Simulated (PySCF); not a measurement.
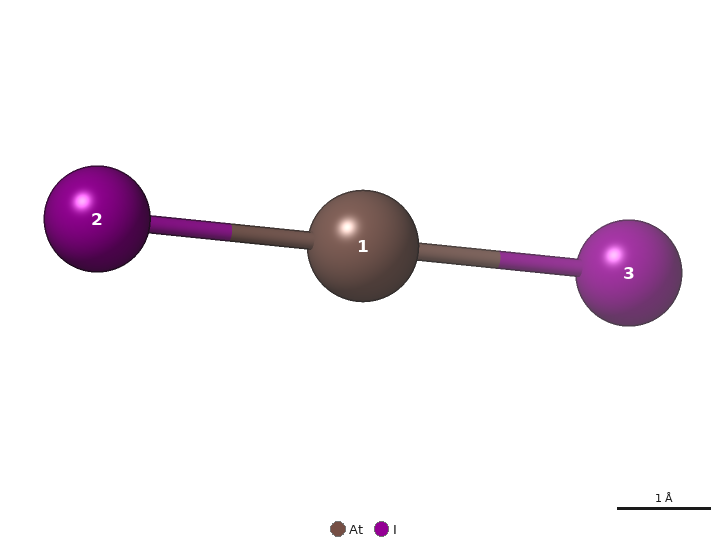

Orthographic view. Atoms fade into the background with distance from the viewer. The species has charge −1 and is a spin singlet. The computed structure is the end point of a B3LYP/def2-SVPD with core potentials optimisation.

Give the distance matrix in Å.

```
atom   At1    I2    I3
 At1  0.00            
  I2  3.08  0.00      
  I3  3.08  6.17  0.00
```

Cost: the calculation behind this (3 atoms in its input) took 11 s (wall time) on 4 threads (processor not recorded).
